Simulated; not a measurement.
BNH3Cl2: several calculations on one system

## 1. Relaxation

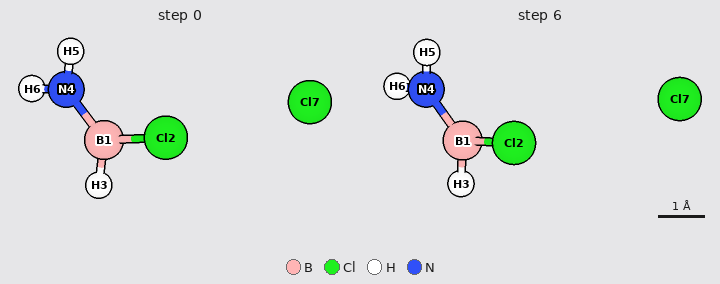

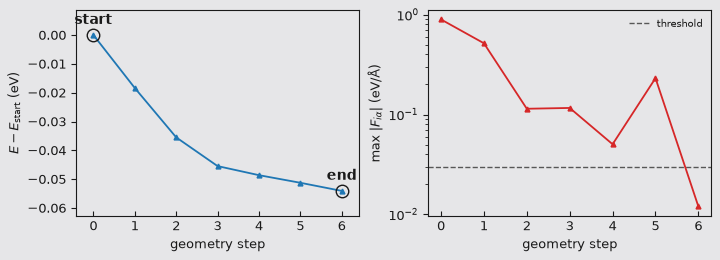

First and last geometry of a relaxation of BNH3Cl2 (multiplicity 2), with the history of the run. A ball-and-stick model, seen at a tilt.

The run was meant to prepare an end point of a later path (reaction) calculation, from a guessed geometry; whether the relaxed structure still is that end point isn't judged here.

Level of theory: UHF/6-31G*.

Input
```yaml
crystal:
  periodic: [false, false, false]
  atoms:
    - { symbol: B, position_ang: [-0.054255, -0.007125, -0.036609] }
    - { symbol: Cl, position_ang: [0.084188, -0.900494, 1.562274] }
    - { symbol: H, position_ang: [0.920612, 0.502774, -0.465707] }
    - { symbol: "N", position_ang: [-1.275724, 0.031163, -0.674197] }
    - { symbol: H, position_ang: [-2.097392, -0.402653, -0.312599] }
    - { symbol: H, position_ang: [-1.40135, 0.496483, -1.54725] }
    - { symbol: Cl, position_ang: [-0.090479, 0.279851, 4.584089] }
magnetization:
  spin_polarized: true
  initial_magnetization: 1
basis:
  gaussian: { orbitals: "6-31G*" }
hamiltonian:
  xc: hf
relax:
  f_tol: 0.03
  max_steps: 50
```

Launched with:
```bash
dft run input.yaml --threads 1 --pin off --max-ram 2048MiB --backend cpu --events-out ev --progress --plain --runs-dir out
```

> Read the history and describe the run.

It converged. Cl2 moves most after the best rigid fit: 0.35 Å. By element the largest moves are Cl 0.35 Å, H 0.17 Å, B 0.07 Å, N 0.01 Å. Near-neighbour distances that change, for instance: B1–Cl2 1.837 → 1.789 Å. Over 6 geometry steps the energy falls by 0.054 eV. Largest force component: 0.9 eV/Å at the start, 0.012 eV/Å at the end.

Limits of the set-up: the start holds two separate molecules, 3.2 Å apart at their closest, whose relative position is a soft coordinate and is computed without a dispersion correction; Hartree-Fock leaves out electron correlation.

## 2. Relaxation

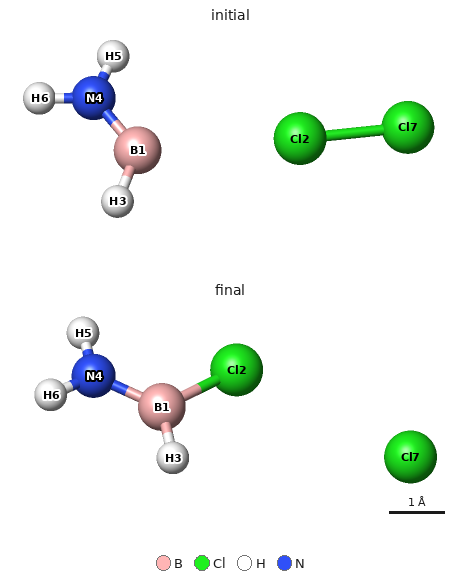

The structure of BNH$_{3}$Cl$_{2}$ (multiplicity 2) before (top) and after (bottom) a relaxation, at one scale.

The picture is a ball-and-stick view, seen at a tilt.

The run was meant to prepare an end point of a later path (reaction) calculation, from a guessed geometry; whether the relaxed structure still is that end point isn't judged here.

Theory: UHF/6-31G* in the program. (collinear spin; force threshold 0.03 eV/Å; at most 50 steps)

Question: Summarise the run.

Answer: The atom that moves furthest after the best rigid fit is Cl2 (1.58 Å). Largest moves by element: Cl 1.58 Å, H 1.12 Å, B 0.69 Å, N 0.07 Å. Near-neighbour distances that change, for instance: Cl2–Cl7 2.036 → 3.767 Å, B1–Cl2 3.059 → 1.789 Å, B1–H3 1.189 → 1.183 Å, B1–N4 1.376 → 1.382 Å. New bonds form, among them: B1–Cl2 (3.06 → 1.79 Å). Bonds break, among them: Cl2–Cl7 (2.04 → 3.77 Å). Among the angles between lasting bonds that change: H3–B1–N4 125.9° → 122.1°. The energy falls by 356.1 kJ/mol in 28 geometry steps. The largest force component goes from 0.22 to 0.023 eV/Å. The forces were under the threshold at step 13 (counted from 0), but the run went on from there. The run took 81 s on 1 thread of Arm Neoverse V1, with other jobs on the host, peak memory 0.17 GiB.

Limits of the set-up: the start holds two separate molecules, 3.1 Å apart at their closest, whose relative position is a soft coordinate and is computed without a dispersion correction; Hartree-Fock leaves out electron correlation.

## 3. Path

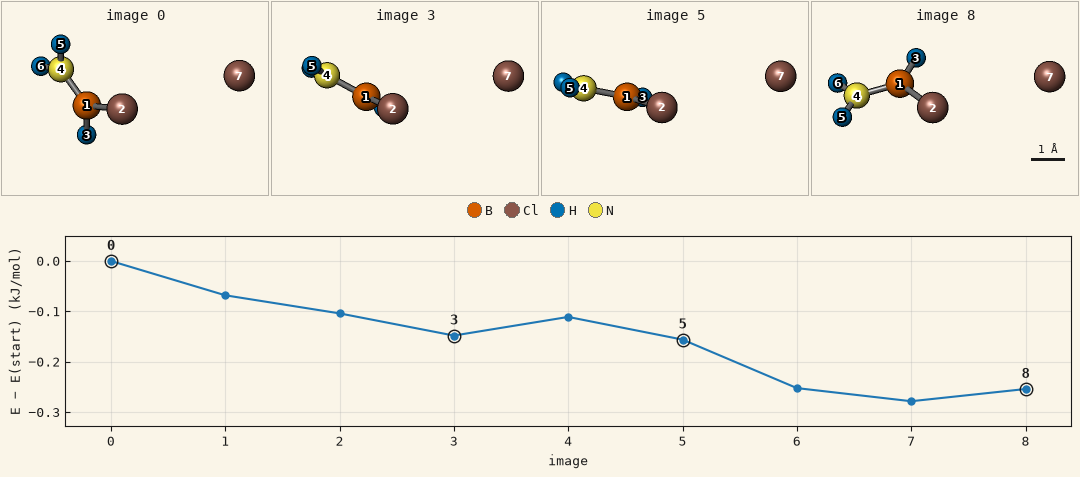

NEB run on BNH3Cl2 (multiplicity 2), made up at the start of BNH₃Cl and Cl. Images are numbered from 0 (start) to 8 (end). Style: ball-and-stick. Shown at a tilt.

The calculation used an electronic-structure code, UHF/6-31G*. Set-up: 7 movable images; climbing image; force threshold 0.03 eV/Å; iteration limit 60; starting path through a guess of the saddle point.

What happens along the path, and what is the barrier?

No barrier shows: the energy is highest at the start, and the end lies 0.25 kJ/mol below the start. No bond forms or breaks between the ends. The band converged in 37 iterations. The largest component of the band force went from 5.9 to 0.023 eV/Å.

Limits of the set-up: the start holds two separate molecules, 3.8 Å apart at their closest, whose relative position is a soft coordinate and is computed without a dispersion correction; Hartree-Fock leaves out electron correlation.

Cost: 12 min on 1 thread of Arm Neoverse V1, with other jobs on the host, peak memory 0.23 GiB.
